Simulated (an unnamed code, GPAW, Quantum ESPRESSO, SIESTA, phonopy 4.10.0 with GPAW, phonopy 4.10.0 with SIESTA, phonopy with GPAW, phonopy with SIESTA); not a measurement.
# SnSe2 (P-3m1): modes at Γ in several programs, part 3 of 3

Is this structure of SnSe2 (P-3m1) stable at the zone centre, and do the programs agree?

unnamed code; DFT LDA, scalar-relativistic, plane waves, PAW (first level; the others are named where they enter).

So far. Step 8 (Atoms to rest in the given cell, GPAW LDA dzp): Forces of 0.039 eV/Å that break the symmetry were held off by the constraint and remain in the displaced cells. Step 9 (Forces on displaced atoms, GPAW LDA dzp): The largest force components lie between 0.19 and 0.35 eV/Å.

## (10) From forces to phonons, GPAW LDA dzp

Level of this step: DFT LDA, scalar-relativistic, numerical atomic orbitals (dzp), GPAW PAW setups (phonopy 4.10.0 with GPAW).

Forces over shifts give the constants, symmetry fills in the rest, and the drift of the forces is removed so that the acoustic modes vanish at Γ.

File phonons.py:

```python
import numpy as np
import phonopy

ph = phonopy.load('phonopy_disp.yaml', produce_fc=False, is_nac=False)
f = np.load('forces.npy')
ph.forces = f - f.mean(axis=1, keepdims=True)
ph.produce_force_constants()
ph.symmetrize_force_constants()
ph.run_qpoints([[0, 0, 0]])
print('THz', np.round(ph.qpoints.frequencies[0], 3))
ph.set_irreps([0, 0, 0], degeneracy_tolerance=0.05)
ph.show_irreps()
```

Run with:

```sh
> python phonons.py
```

Output:

```text
THz [-0.    -0.     0.     3.828  3.828  4.535  4.535  5.92   8.207]

-------------------------------
  Irreducible representations
-------------------------------
q-point: [0. 0. 0.]
Point group: -3m
Point group at q-point: -3m

Original rotation matrices:

     1         2         3         4         5         6
 --------  --------  --------  --------  --------  --------
  1  0  0  -1  0  0   0 -1  0   0  1  0  -1  1  0   1 -1  0
  0  1  0   0 -1  0   1 -1  0  -1  1  0  -1  0  0   1  0  0
  0  0  1   0  0 -1   0  0  1   0  0 -1   0  0  1   0  0 -1

     7         8         9        10        11        12
 --------  --------  --------  --------  --------  --------
  0  1  0   0 -1  0   1 -1  0  -1  1  0  -1  0  0   1  0  0
  1  0  0  -1  0  0   0 -1  0   0  1  0  -1  1  0   1 -1  0
  0  0 -1   0  0  1   0  0 -1   0  0  1   0  0 -1   0  0  1

Transformation matrix:

 1.000  0.000  0.000
 0.000  1.000  0.000
 0.000  0.000  1.000

Rotation matrices after transformation matrix:

     E         i        C3        S6        C3        S6
 --------  --------  --------  --------  --------  --------
  1  0  0  -1  0  0   0 -1  0   0  1  0  -1  1  0   1 -1  0
  0  1  0   0 -1  0   1 -1  0  -1  1  0  -1  0  0   1  0  0
  0  0  1   0  0 -1   0  0  1   0  0 -1   0  0  1   0  0 -1

    C2'       sgd       C2'       sgd       C2'       sgd
 --------  --------  --------  --------  --------  --------
  0  1  0   0 -1  0   1 -1  0  -1  1  0  -1  0  0   1  0  0
  1  0  0  -1  0  0   0 -1  0   0  1  0  -1  1  0   1 -1  0
  0  0 -1   0  0  1   0  0 -1   0  0  1   0  0 -1   0  0  1

Character table:

  1 (  -0.000): Not found. Try adjusting tolerance value in IRREPS.
    ( 3,   0.0) ( 3, 180.0) ( 0,   0.0) ( 0,   0.0) ( 0,   0.0) ( 0,   0.0)
    ( 1, 180.0) ( 1,   0.0) ( 1, 180.0) ( 1,   0.0) ( 1, 180.0) ( 1,   0.0)

  4 (   3.828): Eg
    ( 2,   0.0) ( 2,   0.0) ( 1, 180.0) ( 1, 180.0) ( 1, 180.0) ( 1, 180.0)
    ( 0,   0.0) ( 0,   0.0) ( 0,   0.0) ( 0,   0.0) ( 0,   0.0) ( 0,   0.0)

  6 (   4.535): Eu
    ( 2,   0.0) ( 2, 180.0) ( 1, 180.0) ( 1,   0.0) ( 1, 180.0) ( 1,   0.0)
    ( 0,   0.0) ( 0,   0.0) ( 0,   0.0) ( 0,   0.0) ( 0,   0.0) ( 0,   0.0)

  8 (   5.920): A1g
    ( 1,   0.0) ( 1,   0.0) ( 1,   0.0) ( 1,   0.0) ( 1,   0.0) ( 1,   0.0)
    ( 1,   0.0) ( 1,   0.0) ( 1,   0.0) ( 1,   0.0) ( 1,   0.0) ( 1,   0.0)

  9 (   8.207): A2u
    ( 1,   0.0) ( 1, 180.0) ( 1,   0.0) ( 1, 180.0) ( 1,   0.0) ( 1, 180.0)
    ( 1, 180.0) ( 1,   0.0) ( 1, 180.0) ( 1,   0.0) ( 1, 180.0) ( 1,   0.0)
```

Numbers from this step:

```yaml
highest_optical_zone_centre_mode_no_lo_to_term: 273.8 cm⁻¹
lowest_optical_zone_centre_mode: 127.7 cm⁻¹
```

No LO-TO term; unit eigenvectors of the mass-weighted matrix. The modes at Γ (shares of kinetic energy by element, %):

| mode | frequency (cm⁻¹) | Sn % | Se % |
| --- | --- | --- | --- |
| 1 | 0.0 | 43 | 57 |
| 2 | 0.0 | 43 | 57 |
| 3 | 0.0 | 43 | 57 |
| 4 | 127.7 | 0 | 100 |
| 5 | 127.7 | 0 | 100 |
| 6 | 151.3 | 57 | 43 |
| 7 | 151.3 | 57 | 43 |
| 8 | 197.5 | 0 | 100 |
| 9 | 273.8 | 57 | 43 |

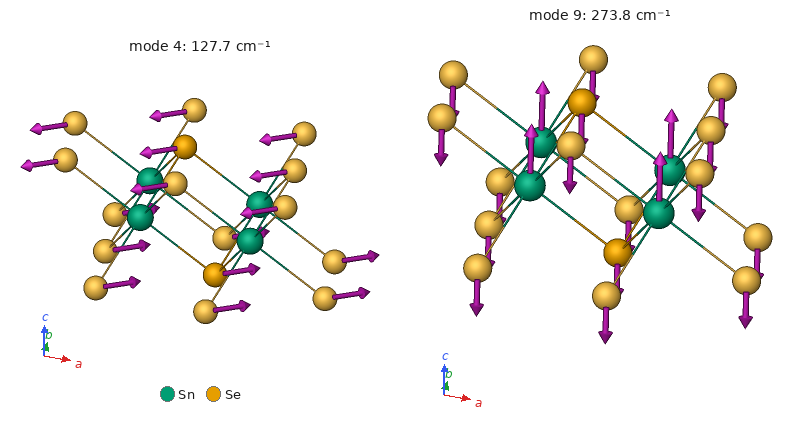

Displacement patterns of modes 4 and 9 at Γ; arrows are exaggerated. Some periodic images of atoms are drawn too.

The highest optical mode goes from 261 cm⁻¹ in the first level to 274 cm⁻¹ in the same cell.

## (11) The two compared: unnamed-code LDA and GPAW LDA dzp

Modes are matched by rank at each shared wavevector, so modes of unlike symmetry can be paired where their order differs.

Numbers from this step:

* root-mean-square difference: 11.62 cm⁻¹
* largest difference: 16.8 cm⁻¹

Mode numbers are those of the first run; the acoustic modes at Γ are left out. Frequencies side by side, by row:

| q (reciprocal lattice) | mode | unnamed-code LDA (cm⁻¹) | GPAW LDA dzp (cm⁻¹) |
| --- | --- | --- | --- |
| 0 0 0 | 4 | 110.9 | 127.7 |
| 0 0 0 | 5 | 110.9 | 127.7 |
| 0 0 0 | 6 | 150.2 | 151.3 |
| 0 0 0 | 7 | 150.2 | 151.3 |
| 0 0 0 | 8 | 187.8 | 197.5 |
| 0 0 0 | 9 | 261.5 | 273.8 |

The largest difference on the solved modes is 16.8 cm⁻¹, 6.4 % of the first level's highest frequency, between 111 and 128 cm⁻¹ as paired by rank.

## (12) Atoms to rest in the given cell, SIESTA LDA DZP

The cell is kept, and the atoms are brought to rest at this level, so that the force constants belong to its own geometry. Strictly confined atomic orbitals (DZP) keep the basis small; forces then carry an error of the basis and a ripple from the real-space grid.

This step: DFT LDA, numerical atomic orbitals (DZP), PseudoDojo norm-conserving pseudopotentials converted to PSML (SIESTA 5.4.2).

File relax.py:

```python
import os
import numpy as np
from ase.io import read, write
from ase.units import Rydberg
from ase.calculators.siesta import Siesta
from ase.calculators.siesta.parameters import Species
from ase.constraints import FixSymmetry
from ase.optimize import BFGS

def calculator(label):
    return Siesta(label='siesta', directory=label, command='mpirun -n 2 siesta < PREFIX.fdf > PREFIX.out', xc='PW92', basis_set='DZP',
                  energy_shift=0.01 * Rydberg, mesh_cutoff=400 * Rydberg, spin='non-polarized', pseudo_path=os.path.abspath('pseudo'), symlink_pseudos=True,
                  species=[Species(symbol=e, basis_set='DZP', pseudopotential=e + '.psml') for e in ['Sn', 'Se']],
                  fdf_arguments={'kgrid.MonkhorstPack': ['9 0 0 0.0', '0 9 0 0.0', '0 0 1 0.0'], 'SCF.DM.Tolerance': 1e-6, 'MaxSCFIterations': 200, 'SCF.MustConverge': True,
                                 'ElectronicTemperature': '0.01 eV', 'SCF.Mixer.Weight': 0.2, 'SCF.Mixer.History': 8, 'Diag.ParallelOverK': True})

atoms = read('POSCAR')
atoms.set_constraint(FixSymmetry(atoms, symprec=1e-3))
atoms.calc = calculator('relax')
opt = BFGS(atoms, trajectory='relax.traj')
if not opt.run(fmax=0.002, steps=80):
    raise RuntimeError('relaxation not converged')
print('cell', atoms.cell.cellpar().round(4), 'volume per atom', round(atoms.get_volume() / len(atoms), 4))
```

File POSCAR:

```
Sn Se
 1.0000000000000000
     3.7695304131100174   -0.0000000000288676    0.0000000000000000
    -1.8847652065300087    3.2645090981057585    0.0000000000000000
     0.0000000000000000    0.0000000000000000   29.9271999999999991
 Sn  Se 
   1   2
Direct
  0.0000000000000000  0.0000000000000000  0.3341441899000001
  0.3333333333333333  0.6666666666666666  0.3868853040000000
  0.6666666666666665  0.3333333333333333  0.2814030758000000
```

Run with:

```sh
> python relax.py
```

Output:

```text
[clock times left out]
Step          Energy          fmax
BFGS:    0    -8729.781544        0.568079
BFGS:    1    -8729.790016        0.476435
BFGS:    2    -8729.810523        0.015281
BFGS:    3    -8729.810546        0.001162
cell [  3.7695   3.7695  29.9272  90.      90.     120.    ] volume per atom 122.758
```

Relaxation path:

| step | energy less that of the first step (eV) | largest force (eV/Å) |
| --- | --- | --- |
| 1 | 0.0000 | 0.5681 |
| 2 | -0.0085 | 0.4764 |
| 3 | -0.0290 | 0.0153 |
| 4 | -0.0290 | 0.0012 |

The atoms that moved most (Å):

| atom | dx | dy | dz | length |
| --- | --- | --- | --- | --- |
| Se2 | 0.000 | 0.000 | 0.052 | 0.052 |
| Se3 | 0.000 | 0.000 | -0.052 | 0.052 |

Final coordinates:

```
Sn Se
1.0
     3.76953    0.00000    0.00000
    -1.88477    3.26451    0.00000
     0.00000    0.00000   29.92720
Sn Se
1 2
Direct
  0.00000 0.00000 0.33414
  0.33333 0.66667 0.38861
  0.66667 0.33333 0.27968
```

The free energy falls by 9.7 meV an atom, and the optimiser's largest gradient ends at 0.001 eV/Å.

## (13) Displaced cells, SIESTA LDA DZP

In this tall cell the chosen directions point almost along c, so the in-plane shifts are only some thousandths of an Å and the in-plane and shear modes carry more noise.

File forces.py:

```python
import os
import numpy as np
from ase.io import read, write
from ase.units import Rydberg
from ase.calculators.siesta import Siesta
from ase.calculators.siesta.parameters import Species
from glob import glob

def calculator(label):
    return Siesta(label='siesta', directory=label, command='mpirun -n 2 siesta < PREFIX.fdf > PREFIX.out', xc='PW92', basis_set='DZP',
                  energy_shift=0.01 * Rydberg, mesh_cutoff=400 * Rydberg, spin='non-polarized', pseudo_path=os.path.abspath('pseudo'), symlink_pseudos=True,
                  species=[Species(symbol=e, basis_set='DZP', pseudopotential=e + '.psml') for e in ['Sn', 'Se']],
                  fdf_arguments={'kgrid.MonkhorstPack': ['9 0 0 0.0', '0 9 0 0.0', '0 0 1 0.0'], 'SCF.DM.Tolerance': 1e-6, 'MaxSCFIterations': 200, 'SCF.MustConverge': True,
                                 'ElectronicTemperature': '0.01 eV', 'SCF.Mixer.Weight': 0.2, 'SCF.Mixer.History': 8, 'Diag.ParallelOverK': True})

forces = []
for name in sorted(glob('POSCAR-*')):
    atoms = read(name, format='vasp')
    atoms.calc = calculator(name.replace('POSCAR', 'disp'))
    forces.append(atoms.get_forces())
    print(name, 'energy', round(atoms.get_potential_energy(), 6), 'eV  largest force', round(float(abs(forces[-1]).max()), 5), 'eV/A', flush=True)
np.save('forces.npy', np.array(forces))
```

File POSCAR:

```
Sn Se
 1.0000000000000000
     3.7695304076569833    0.0000000000000000    0.0000000000000000
    -1.8847652038284917    3.2645090933688587    0.0000000000000000
     0.0000000000000000    0.0000000000000000   29.9271999999999991
 Sn  Se 
   1   2
Direct
  0.0000000000000000  0.0000000000000000  0.3341442000000000
  0.3333333333333333  0.6666666666666666  0.3886130000000000
  0.6666666666666665  0.3333333333333333  0.2796754000000000
```

File displace.py:

```python
import phonopy
from phonopy.interface.calculator import read_crystal_structure, write_supercells_with_displacements

cell, info = read_crystal_structure('POSCAR', interface_mode='vasp')
ph = phonopy.Phonopy(cell, supercell_matrix=[1, 1, 1], primitive_matrix='P')
ph.generate_displacements(distance=0.02)
write_supercells_with_displacements('vasp', ph.supercell, ph.supercells_with_displacements)
ph.save('phonopy_disp.yaml')
print(len(ph.supercells_with_displacements), 'displaced supercells of', len(ph.supercell), 'atoms')
```

Run with:

```sh
> python displace.py
> python forces.py
```

Output:

```text
POSCAR-001 energy -8729.806754 eV  largest force 0.37955 eV/A
POSCAR-002 energy -8729.808595 eV  largest force 0.19372 eV/A
POSCAR-003 energy -8729.808543 eV  largest force 0.20233 eV/A
```

The largest force components lie between 0.19 and 0.38 eV/Å.

## (14) Force constants by phonopy, SIESTA LDA DZP

phonons.py is that of step 10.

Run with:

```sh
> python phonons.py
```

Output:

```text
THz [0.    0.    0.    3.742 3.742 5.16  5.16  5.686 8.297]

-------------------------------
  Irreducible representations
-------------------------------
q-point: [0. 0. 0.]
Point group: -3m
Point group at q-point: -3m

Original rotation matrices:

     1         2         3         4         5         6
 --------  --------  --------  --------  --------  --------
  1  0  0  -1  0  0   0 -1  0   0  1  0  -1  1  0   1 -1  0
  0  1  0   0 -1  0   1 -1  0  -1  1  0  -1  0  0   1  0  0
  0  0  1   0  0 -1   0  0  1   0  0 -1   0  0  1   0  0 -1

     7         8         9        10        11        12
 --------  --------  --------  --------  --------  --------
  0  1  0   0 -1  0   1 -1  0  -1  1  0  -1  0  0   1  0  0
  1  0  0  -1  0  0   0 -1  0   0  1  0  -1  1  0   1 -1  0
  0  0 -1   0  0  1   0  0 -1   0  0  1   0  0 -1   0  0  1

Transformation matrix:

 1.000  0.000  0.000
 0.000  1.000  0.000
 0.000  0.000  1.000

Rotation matrices after transformation matrix:

     E         i        C3        S6        C3        S6
 --------  --------  --------  --------  --------  --------
  1  0  0  -1  0  0   0 -1  0   0  1  0  -1  1  0   1 -1  0
  0  1  0   0 -1  0   1 -1  0  -1  1  0  -1  0  0   1  0  0
  0  0  1   0  0 -1   0  0  1   0  0 -1   0  0  1   0  0 -1

    C2'       sgd       C2'       sgd       C2'       sgd
 --------  --------  --------  --------  --------  --------
  0  1  0   0 -1  0   1 -1  0  -1  1  0  -1  0  0   1  0  0
  1  0  0  -1  0  0   0 -1  0   0  1  0  -1  1  0   1 -1  0
  0  0 -1   0  0  1   0  0 -1   0  0  1   0  0 -1   0  0  1

Character table:

  1 (  -0.000): Not found. Try adjusting tolerance value in IRREPS.
    ( 3,   0.0) ( 3, 180.0) ( 0,   0.0) ( 0,   0.0) ( 0,   0.0) ( 0,   0.0)
    ( 1, 180.0) ( 1,   0.0) ( 1, 180.0) ( 1,   0.0) ( 1, 180.0) ( 1,   0.0)

  4 (   3.742): Eg
    ( 2,   0.0) ( 2,   0.0) ( 1, 180.0) ( 1, 180.0) ( 1, 180.0) ( 1, 180.0)
    ( 0,   0.0) ( 0,   0.0) ( 0,   0.0) ( 0,   0.0) ( 0,   0.0) ( 0,   0.0)

  6 (   5.160): Eu
    ( 2,   0.0) ( 2, 180.0) ( 1, 180.0) ( 1,   0.0) ( 1, 180.0) ( 1,   0.0)
    ( 0,   0.0) ( 0,   0.0) ( 0,   0.0) ( 0,   0.0) ( 0,   0.0) ( 0,   0.0)

  8 (   5.686): A1g
    ( 1,   0.0) ( 1,   0.0) ( 1,   0.0) ( 1,   0.0) ( 1,   0.0) ( 1,   0.0)
    ( 1,   0.0) ( 1,   0.0) ( 1,   0.0) ( 1,   0.0) ( 1,   0.0) ( 1,   0.0)

  9 (   8.297): A2u
    ( 1,   0.0) ( 1, 180.0) ( 1,   0.0) ( 1, 180.0) ( 1,   0.0) ( 1, 180.0)
    ( 1, 180.0) ( 1,   0.0) ( 1, 180.0) ( 1,   0.0) ( 1, 180.0) ( 1,   0.0)
```

Numbers from this step:

```
highest optical zone-centre mode (no LO-TO term) : 276.8 cm⁻¹
lowest optical zone-centre mode                  : 124.8 cm⁻¹
```

No LO-TO term; unit eigenvectors of the mass-weighted matrix. The modes at Γ (shares of kinetic energy by element, %):

| mode | frequency (cm⁻¹) | Sn % | Se % |
| --- | --- | --- | --- |
| 1 | 0.0 | 43 | 57 |
| 2 | 0.0 | 43 | 57 |
| 3 | 0.0 | 43 | 57 |
| 4 | 124.8 | 0 | 100 |
| 5 | 124.8 | 0 | 100 |
| 6 | 172.1 | 57 | 43 |
| 7 | 172.1 | 57 | 43 |
| 8 | 189.7 | 0 | 100 |
| 9 | 276.7 | 57 | 43 |

The highest optical mode goes from 261 cm⁻¹ in the first level to 277 cm⁻¹ in the same cell.

## (15) Side by side: unnamed-code LDA and SIESTA LDA DZP

Modes are paired by rank here, not by symmetry.

Numbers from this step:

* root-mean-square difference: 16.26 cm⁻¹
* largest difference: 21.92 cm⁻¹

Mode numbers are those of the first run; the acoustic modes at Γ are left out. Frequencies side by side, by row:

| q (reciprocal lattice) | mode | unnamed-code LDA (cm⁻¹) | SIESTA LDA DZP (cm⁻¹) |
| --- | --- | --- | --- |
| 0 0 0 | 4 | 110.9 | 124.8 |
| 0 0 0 | 5 | 110.9 | 124.8 |
| 0 0 0 | 6 | 150.2 | 172.1 |
| 0 0 0 | 7 | 150.2 | 172.1 |
| 0 0 0 | 8 | 187.8 | 189.7 |
| 0 0 0 | 9 | 261.5 | 276.8 |

The largest difference on the solved modes is 21.9 cm⁻¹, 8.4 % of the first level's highest frequency, between 150 and 172 cm⁻¹ as paired by rank.

## (16) The ladder

Results are set side by side.

Optical modes at the zone centre, no LO-TO term. Levels:

| level | volume (Å³/atom) | highest (cm⁻¹) | median (cm⁻¹) | lowest optical (cm⁻¹) | imaginary modes | CPU time (s) |
| --- | --- | --- | --- | --- | --- | --- |
| unnamed-code LDA | 122.8 | 261.5 | 150.2 | 110.9 | 0 | 438.8 |
| GPAW LDA dzp | 122.8 | 273.8 | 151.3 | 127.7 | 0 | – |
| SIESTA LDA DZP | 122.8 | 276.8 | 172.1 | 124.8 | 0 | – |

The highest mode spans 261.5 to 276.8 cm⁻¹ over the rows.

## (17) Results

```json
{
 "space group after relaxation": "P-3m1",
 "area per atom": "4.10 Å²",
 "gap on the k-mesh": "0.740 eV",
 "highest and lowest optical mode, unnamed-code LDA": "262 and 111 cm⁻¹",
 "highest and lowest optical mode, GPAW LDA dzp": "274 and 128 cm⁻¹",
 "highest and lowest optical mode, SIESTA LDA DZP": "277 and 125 cm⁻¹",
 "highest optical zone-centre mode (no LO-TO term) (first level)": "261.5 cm⁻¹"
}
```

In words: With unnamed-code LDA the optical modes of SnSe2 at the zone centre run from 111 to 261 cm⁻¹, so it is stable at Γ. In the first level's cell, GPAW LDA dzp misses unnamed-code LDA by 4.4 %, and SIESTA LDA DZP, the farthest, misses it by 6.2 % of its highest frequency (root mean square). GPAW LDA dzp and SIESTA LDA DZP stand 4.8 % apart by the same measure. Where modes are paired by rank, a crossing of modes can hide larger changes than these shares show. No phonons were obtained from Quantum ESPRESSO LDA. No row of the table has an imaginary mode at the zone centre; other wavevectors were not solved. These are harmonic frequencies at zero temperature: anharmonic shifts and linewidths and thermal expansion are left out. The sheet is repeated along c with vacuum between and no cut of the Coulomb interaction. The sheet was typed on a prototype.

[Host names and launcher messages were left out of these logs when they were recorded.]

[Logs are printed without paths, hosts, clocks, repeated set-up lines and the standing remarks that a program may print on its own settings, such as how far it seeks lower states.]

[Hosts, paths, dates, database ids (printed as entryN), source tags and the programs' standing remarks are cut or masked in the printed files.]

[This study's Quantum ESPRESSO runs used version 7.5.]
